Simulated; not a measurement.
# Nudged elastic band of CH$_{9}$FOSi$_{2}$ (part 2 of 2)

Continued. System: CH$_{9}$FOSi$_{2}$. Method: RKS B3LYP/def2-SVP. One setting was made poor on purpose. It belongs to a series of runs on one base structure; here: band between the two ends.

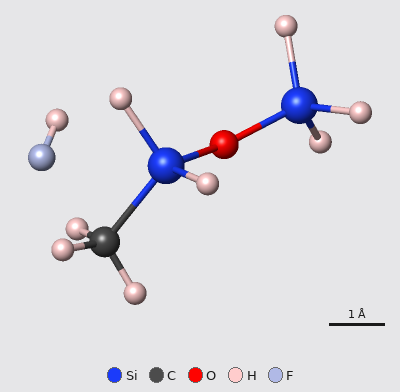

The starting structure (ball-and-stick view, seen at a tilt).

The last band as extended XYZ, continued
```
14
Properties=species:S:1:pos:R:3:forces:R:3 image=1 energy=-21696.76390
Si    0.2573    0.4503    0.3419    0.0332  -0.0227   0.0001
C     0.8719   -1.2227    0.9070   -0.0055   0.0043  -0.0080
O    -0.9432    0.2810   -0.7893   -0.0402   0.0412  -0.0146
Si   -1.6022    0.1004   -2.2966    0.0136  -0.0153   0.0105
H     1.3526    1.2937   -0.2123    0.0061  -0.0057  -0.0075
H    -0.3473    1.1828    1.5080    0.0012  -0.0133  -0.0023
H     0.9691    1.3338    2.8066   -0.0486   0.0159  -0.0119
F     1.8725    1.1448    2.9179    0.0403  -0.0023   0.0176
H     0.0293   -1.8470    1.2450    0.0060  -0.0198   0.0145
H     1.3901   -1.7553    0.0935    0.0028   0.0007   0.0084
H     1.5721   -1.0886    1.7456    0.0073   0.0056   0.0090
H    -0.6376    0.5436   -3.3461    0.0013   0.0002  -0.0045
H    -2.8425    0.9170   -2.3983   -0.0145   0.0106   0.0071
H    -1.9423   -1.3337   -2.5230   -0.0029   0.0004  -0.0184
14
Properties=species:S:1:pos:R:3:forces:R:3 image=2 energy=-21696.71654
Si    0.1757    0.5930    0.4137   -0.0029  -0.0287  -0.0202
C     0.6078   -1.1933    0.7908    0.0079  -0.0015  -0.0072
O    -1.0800    0.6701   -0.6824    0.0163  -0.0242  -0.0164
Si   -1.5434    0.2204   -2.2133   -0.0051   0.0212   0.0171
H     1.3358    1.3570   -0.1210    0.0055  -0.0165  -0.0137
H    -0.3003    1.2552    1.6707    0.0203  -0.0008  -0.0015
H     1.4417    0.7996    2.9164   -0.0615   0.0738   0.0744
F     2.3263    0.7326    2.6486    0.0392  -0.0166   0.0127
H    -0.2897   -1.7496    1.1068    0.0083  -0.0109   0.0002
H     1.0332   -1.6984   -0.0906   -0.0019  -0.0247  -0.0135
H     1.3553   -1.2342    1.5981    0.0047   0.0120  -0.0242
H    -0.6907    0.8942   -3.2367   -0.0090   0.0064  -0.0049
H    -2.9641    0.6111   -2.4154   -0.0069   0.0049   0.0014
H    -1.4079   -1.2575   -2.3856   -0.0148   0.0056  -0.0042
14
Properties=species:S:1:pos:R:3:forces:R:3 image=3 energy=-21696.56335
Si    0.1565    0.7106    0.5617   -0.0373  -0.0407  -0.0274
C     0.5423   -1.1300    0.8651   -0.0304   0.0161  -0.0188
O    -1.0590    0.6873   -0.5770   -0.0386   0.0202  -0.0284
Si   -1.5362    0.3110   -2.1154   -0.0281   0.0072  -0.0251
H     1.3219    1.4421   -0.0061   -0.0085  -0.0343   0.0245
H    -0.3913    1.3837    1.7637    0.0138  -0.0291   0.0043
H     2.0519   -0.0920    2.1087    0.1249   0.0354   0.0851
F     2.2432    0.7514    2.4518    0.0848  -0.0070   0.0728
H    -0.4210   -1.6203    1.0823   -0.0143  -0.0303  -0.0172
H     0.9339   -1.5707   -0.0666   -0.0044  -0.0195   0.0006
H     1.2168   -1.4555    1.6780   -0.0144   0.0729   0.0109
H    -0.6437    0.9669   -3.1165   -0.0128   0.0027  -0.0212
H    -2.9337    0.7827   -2.3004   -0.0242   0.0008  -0.0440
H    -1.4817   -1.1671   -2.3291   -0.0104   0.0057  -0.0162
14
Properties=species:S:1:pos:R:3:forces:R:3 image=4 energy=-21695.26847
Si    0.3971    0.8803    0.7254    0.0138   0.0037  -0.0058
C     0.7327   -1.2456    0.8809   -0.0018  -0.0011   0.0051
O    -0.8396    0.5699   -0.3763   -0.0275  -0.0086   0.0251
Si   -1.4876    0.3644   -1.8803    0.0033   0.0025  -0.0120
H     1.3480    1.6360   -0.1224   -0.0001   0.0008  -0.0010
H    -0.3873    1.4658    1.8306    0.0003  -0.0008   0.0000
H     1.4329   -0.3629    1.5552    0.0017   0.0004  -0.0020
F     1.8618    0.6957    1.9993    0.0013   0.0009  -0.0054
H    -0.3021   -1.5115    1.1311   -0.0004  -0.0004  -0.0001
H     0.9456   -1.4578   -0.1748   -0.0002  -0.0001   0.0001
H     1.3846   -1.9164    1.4770   -0.0005   0.0000   0.0002
H    -0.6973    1.0995   -2.9143    0.0023  -0.0013   0.0010
H    -2.8895    0.8689   -1.8916    0.0014   0.0028  -0.0016
H    -1.4995   -1.0862   -2.2396    0.0064   0.0012  -0.0034
14
Properties=species:S:1:pos:R:3:forces:R:3 image=5 energy=-21697.61896
Si    0.3577    1.4455    0.7301    0.0072   0.3837   0.0203
C     0.8875   -1.7064    0.9001    0.0774  -0.3114   0.0555
O    -0.6045    0.5275   -0.2604    0.1792  -0.0204   0.0457
Si   -1.4142    0.3806   -1.7231    0.0812  -0.0149   0.0834
H     1.0813    2.3471   -0.1809   -0.1610   0.4772  -0.0572
H    -0.5323    1.8925    1.8159   -0.1147   0.3457  -0.0514
H     1.3521   -0.8583    1.4029   -0.0887  -0.3299  -0.0716
F     1.6374    0.9075    1.6163   -0.2213   0.1863  -0.2772
H    -0.1882   -1.7358    1.1220    0.0382  -0.1266   0.0254
H     1.0277   -1.6135   -0.1865    0.0413  -0.1267   0.0439
H     1.3941   -2.5944    1.2819   -0.0452  -0.4578  -0.0647
H    -0.7277    1.1806   -2.7801    0.0475  -0.0036   0.0530
H    -2.8185    0.8763   -1.6062    0.0946   0.0042   0.1253
H    -1.4525   -1.0490   -2.1320    0.0644  -0.0058   0.0696
14
Properties=species:S:1:pos:R:3:forces:R:3 image=6 energy=-21698.30508
Si    0.2153    1.9161    0.7615    0.0016  -0.0007   0.0080
C     1.0011   -2.1635    0.7986    0.0018  -0.0133  -0.0008
O    -0.6409    0.9051   -0.2054   -0.0070   0.0323  -0.0060
Si   -1.3800    0.4686   -1.6327    0.0050  -0.0153   0.0057
H     0.7911    3.0289   -0.0332   -0.0080   0.0184   0.0033
H    -0.6353    2.3761    1.8829   -0.0015   0.0145   0.0014
H     1.4371   -1.2700    1.2626    0.0015  -0.0102  -0.0013
F     1.4636    1.1028    1.4121   -0.0053   0.0122  -0.0150
H    -0.0752   -2.2011    1.0203    0.0008  -0.0110  -0.0005
H     1.1438   -2.1118   -0.2906   -0.0006  -0.0198  -0.0002
H     1.4884   -3.0682    1.1889    0.0015  -0.0128   0.0001
H    -0.7432    1.1854   -2.7754   -0.0017   0.0033   0.0010
H    -2.8236    0.8307   -1.5676    0.0021   0.0028  -0.0036
H    -1.2425   -0.9990   -1.8219    0.0097  -0.0004   0.0079
14
Properties=species:S:1:pos:R:3:forces:R:3 image=7 energy=-21698.33621
Si    0.0564    2.1362    0.8607   -0.0008   0.0006   0.0023
C     1.2207   -2.3889    0.5770    0.0002  -0.0036  -0.0013
O    -1.0125    1.3820   -0.1256    0.0007   0.0025  -0.0035
Si   -1.4943    0.5636   -1.4943    0.0020  -0.0008   0.0038
H     0.8942    3.0916    0.0947    0.0000   0.0018   0.0002
H    -0.6799    2.7728    1.9753    0.0003   0.0022   0.0013
H     1.2339   -1.3510    0.9365   -0.0015  -0.0002  -0.0020
F     1.0643    1.0327    1.5070   -0.0046   0.0019  -0.0037
H     0.2069   -2.8023    0.6794    0.0015  -0.0045   0.0000
H     1.5201   -2.4188   -0.4809    0.0017  -0.0047   0.0002
H     1.9219   -2.9937    1.1697    0.0027   0.0002   0.0021
H    -0.6103    0.9216   -2.6410   -0.0010   0.0029  -0.0005
H    -2.8952    0.9572   -1.8045    0.0003   0.0013  -0.0027
H    -1.4263   -0.9029   -1.2541   -0.0014   0.0005   0.0037
14
Properties=species:S:1:pos:R:3:forces:R:3 image=8 energy=-21698.33828
Si   -0.0033    2.1037    0.9306    0.0119   0.0188   0.0134
C     1.4650   -2.3490    0.3735    0.0018   0.0010   0.0007
O    -1.1159    1.5638   -0.1430   -0.0136  -0.0151  -0.0143
Si   -1.6877    0.5856   -1.3646   -0.0011   0.0080   0.0014
H     1.1372    2.7422    0.2300    0.0097  -0.0028  -0.0080
H    -0.6621    3.0100    1.8973   -0.0073  -0.0025   0.0091
H     1.2007   -1.4057    0.8711   -0.0013   0.0026  -0.0012
F     0.5932    0.8411    1.7683   -0.0008  -0.0017  -0.0022
H     0.5554   -2.9388    0.1891    0.0008  -0.0022   0.0020
H     1.9628   -2.1379   -0.5842    0.0009  -0.0006  -0.0001
H     2.1466   -2.9235    1.0172   -0.0016  -0.0025  -0.0003
H    -0.6294    0.3797   -2.3945   -0.0017  -0.0003   0.0011
H    -2.8603    1.2592   -1.9846    0.0011  -0.0026  -0.0005
H    -2.1023   -0.7303   -0.8060    0.0011   0.0000  -0.0012
```

The run was set up as follows.

Input file
```yaml
crystal:
  periodic: [false, false, false]
  atoms:
    - { symbol: Si, position_ang: [0.340077, 0.241968, 0.231515] }
    - { symbol: C, position_ang: [0.936725, -1.252484, 1.177264] }
    - { symbol: O, position_ang: [-0.731782, -0.208147, -0.953992] }
    - { symbol: Si, position_ang: [-1.594512, 0.064485, -2.343495] }
    - { symbol: H, position_ang: [1.46539, 1.006031, -0.376034] }
    - { symbol: H, position_ang: [-0.386165, 1.166989, 1.174578] }
    - { symbol: H, position_ang: [0.745231, 1.659825, 2.47319] }
    - { symbol: F, position_ang: [1.618283, 1.555388, 2.779973] }
    - { symbol: H, position_ang: [0.088393, -1.83927, 1.564484] }
    - { symbol: H, position_ang: [1.552688, -1.911015, 0.544725] }
    - { symbol: H, position_ang: [1.544408, -0.907579, 2.028741] }
    - { symbol: H, position_ang: [-0.774779, 0.833392, -3.32585] }
    - { symbol: H, position_ang: [-2.832871, 0.837811, -2.037462] }
    - { symbol: H, position_ang: [-1.971187, -1.247293, -2.937539] }
basis:
  gaussian: { orbitals: def2-SVP }
hamiltonian:
  xc: b3lyp
neb:
  order_check: false
  images: 7
  f_tol: 0.05
  max_iterations: 60
  initial_path: linear
  final_atoms:
    - { symbol: Si, position_ang: [-0.04192233, 2.29603944, 0.13481677] }
    - { symbol: C, position_ang: [1.22617701, -2.06437995, 1.42765855] }
    - { symbol: O, position_ang: [-0.97341722, 1.41029869, -0.88010301] }
    - { symbol: Si, position_ang: [-1.37427459, 0.06515919, -1.77775577] }
    - { symbol: H, position_ang: [1.24337794, 2.6567606, -0.51099919] }
    - { symbol: H, position_ang: [-0.80746685, 3.47860783, 0.58790873] }
    - { symbol: H, position_ang: [0.93488027, -1.00831106, 1.51191532] }
    - { symbol: F, position_ang: [0.31472064, 1.40706079, 1.45174396] }
    - { symbol: H, position_ang: [0.33030955, -2.68630045, 1.28665383] }
    - { symbol: H, position_ang: [1.90079958, -2.19714745, 0.56925303] }
    - { symbol: H, position_ang: [1.74374541, -2.37530042, 2.34659834] }
    - { symbol: H, position_ang: [-0.16206543, -0.48072638, -2.45284798] }
    - { symbol: H, position_ang: [-2.37191194, 0.47466828, -2.80254453] }
    - { symbol: H, position_ang: [-1.96305304, -0.97632812, -0.89220004] }
```

Run as:
```bash
dft run input.yaml --threads 4 --pin off --max-ram 5120MiB --backend cpu --events-out ev --progress --plain --runs-dir out
```

Results in brief

```csv
quantity,value
outcome,converged
"highest image above the start",1.507 eV
"highest image above the end",3.070 eV
hardware,"4 threads of Arm Neoverse N1, 16 GiB of memory available, shared host"
wall time,15 min (CPU time 54 min)
peak memory,0.32 GiB
```

Notes

A deliberately poor setting: straight start. Whether the highest image is a saddle point, and of what order, was not checked.
